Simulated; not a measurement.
BrClHNSi

Input

```
crystal:
  periodic: [false, false, false]
  atoms:
    - symbol: Br
      position_ang: [-0.970641, 0.797757, 0.953612]
    - symbol: Cl
      position_ang: [-3.716380, -1.003616, -0.181918]
    - symbol: N
      position_ang: [-4.341846, 1.502591, 1.578884]
    - symbol: Si
      position_ang: [-3.185148, 0.621912, 0.922032]
    - symbol: H
      position_ang: [-4.123082, 2.323494, 2.138374]
basis:
  gaussian:
    orbitals: def2-TZVPD
output:
  forces: true
  orbitals: {seedname: orbitals}
hamiltonian:
  xc: pbe0
```

Command:

```sh
dft run input.yaml --threads 2 --pin off --max-ram 4350MiB --events-out events.jsonl --progress --plain --runs-dir runs
```

Geometry: B3LYP/6-31G*.

Level of theory: isolated molecule in a Gaussian basis; Kohn-Sham density functional theory, functional PBE0.

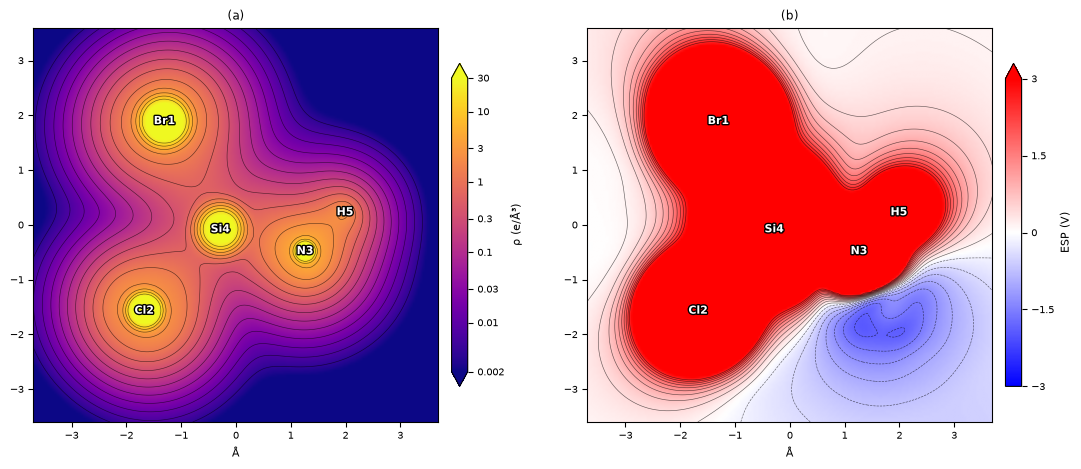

Figure 1. (a) electron density; (b) molecular electrostatic potential on the molecular plane.

### Interpret the plot.

- The plane passes through Br, Cl, N, Si and H nuclei.
- Si–N (1.60 Å): ρ at the midpoint is about 1.4 e/Å³.
- Si–Cl (2.04 Å): the density is about 0.94 e/Å³ at the midpoint.
- Si–Br (2.22 Å): the density is about 0.78 e/Å³ at the midpoint, with its minimum of 0.62 e/Å³ about 0.8 Å from Si.
- N–H (1.02 Å): ρ is about 2.8 e/Å³ halfway.
- In this plane, outside the dense part of the molecule, the potential is most negative (−1.9 V) near N3.

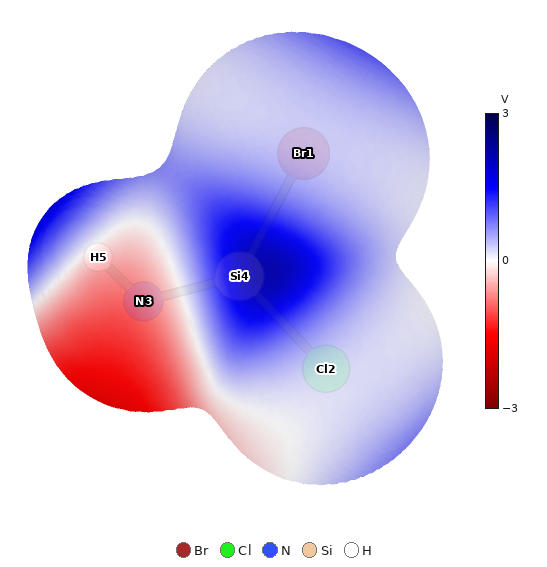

Figure 2. The molecular electrostatic potential painted on the density surface at 0.002 e/bohr³, seen across its widest extent; the colour scale runs from red (negative) to blue (positive).

### Describe the electrostatic potential map.

The most negative region (about −1.7 V) lies over N3, the most positive (about +2.1 V) over Si4. Br1 shows a σ-hole: about +1.0 V at the tip opposite its bond, against about +0.2 V on its flanks. Cl2 shows a σ-hole: about +0.7 V at the tip opposite its bond, against about +0.1 V on its flanks. N3 is a likely acceptor of a hydrogen bond.

### How polar is the molecule by this calculation?

Its dipole moment is 1.86 D.

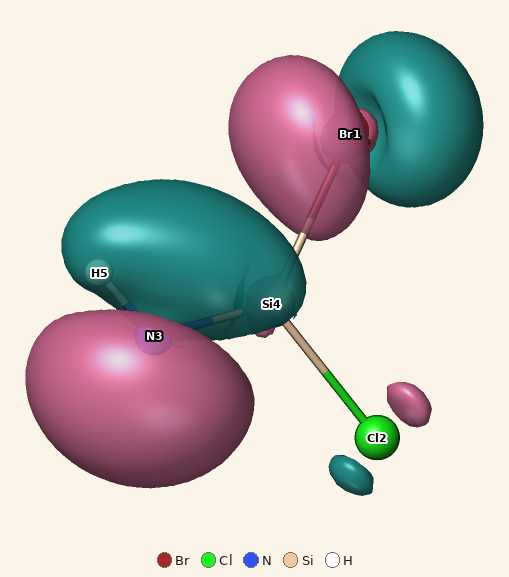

Figure 3. The HOMO−1 at ±0.08 Å⁻³ᐟ² (teal and pink are the two phases), seen at a tilt.

### What is the character of this orbital?

It lies mainly on N3 (about 65 %), Br1 (about 15 %) and Si4 (about 15 %); it is symmetric in the molecular plane (an in-plane orbital: σ, lone-pair or in-plane π type). Its energy is −8.22 eV.

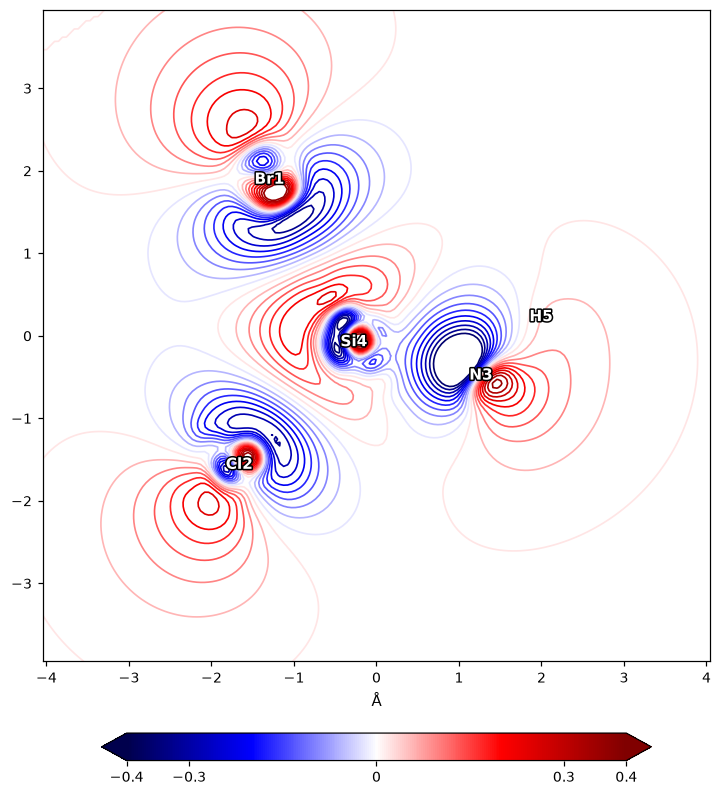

Figure 4. The LUMO on the molecular plane (values in Å⁻³ᐟ²; the overall sign is arbitrary).

### Describe this orbital and give its energy.

It lies mainly on Si4 (about 40 %), Br1 (about 25 %), Cl2 (about 15 %) and N3 (about 10 %); it is symmetric in the molecular plane (an in-plane orbital: σ, lone-pair or in-plane π type). Its energy is −2.04 eV.

Timing: the run behind this (5 atoms in its input) took 7.5 s of wall time on 2 threads of Arm Neoverse V1. The host was shared with other jobs. The program was a development build.
